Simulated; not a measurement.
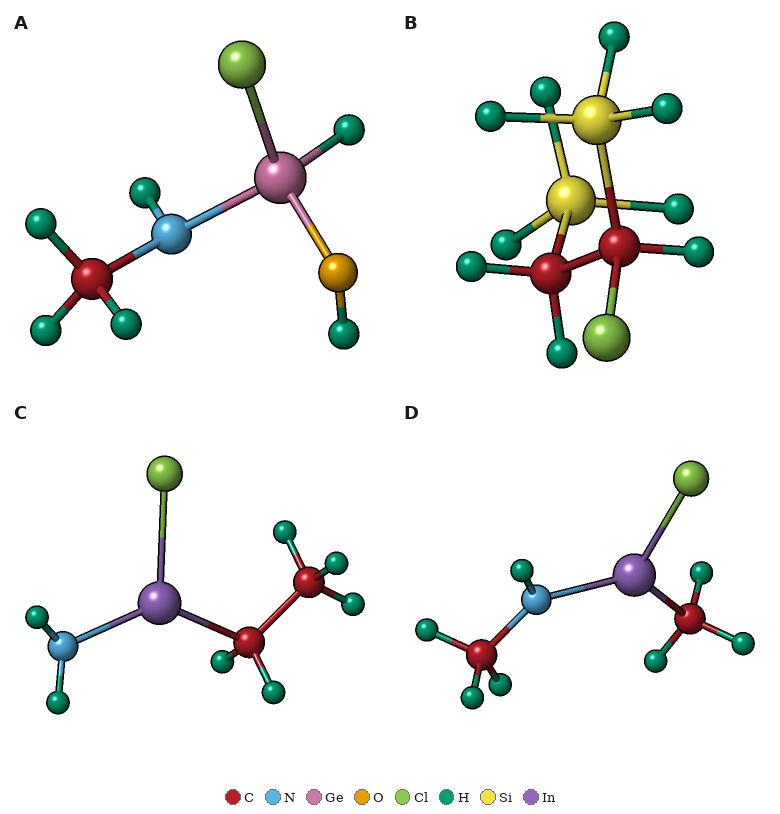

```sh
dft run in.yaml --threads 2 --pin off --events-out ev --progress --plain --max-ram 32768MiB --backend cuda --devices 0, --max-vram 18GiB
```

```yaml
crystal:
  periodic: [false, false, false]
  atoms:
    - {symbol: C, position_ang: [0.388164, 1.438756, 1.428804]}
    - {symbol: C, position_ang: [0.900286, 0.226908, 0.665709]}
    - {symbol: In, position_ang: [-0.510852, -0.529247, -0.758857]}
    - {symbol: N, position_ang: [-0.533518, -1.999079, -2.122558]}
    - {symbol: Cl, position_ang: [-2.486979, 0.735700, -1.003538]}
    - {symbol: H, position_ang: [1.144364, 1.803914, 2.130836]}
    - {symbol: H, position_ang: [-0.510747, 1.208051, 2.003994]}
    - {symbol: H, position_ang: [0.132131, 2.262914, 0.760277]}
    - {symbol: H, position_ang: [1.151509, -0.596785, 1.338422]}
    - {symbol: H, position_ang: [1.809880, 0.459516, 0.105655]}
    - {symbol: H, position_ang: [-1.427268, -2.234770, -2.527562]}
    - {symbol: H, position_ang: [0.019930, -2.830879, -1.986984]}
basis:
  gaussian: {orbitals: def2-TZVPP}
hamiltonian: {xc: {name: B3LYP}, dispersion: d4}
output: {forces: true, orbitals: {seedname: orbitals}}
```

**Which picture belongs to the input above?**

C. The file holds C2H7ClInN, `C[CH2][In]([NH2])[Cl]`.

Time and hardware: 4 timed runs behind this (inputs of 11 to 14 atoms) took 11 to 71 s of wall time each, on 2 threads of AMD EPYC 7R13, plus one NVIDIA H100 GPU for 2 of the runs. The hosts and some GPUs were shared, and the program was a development build.
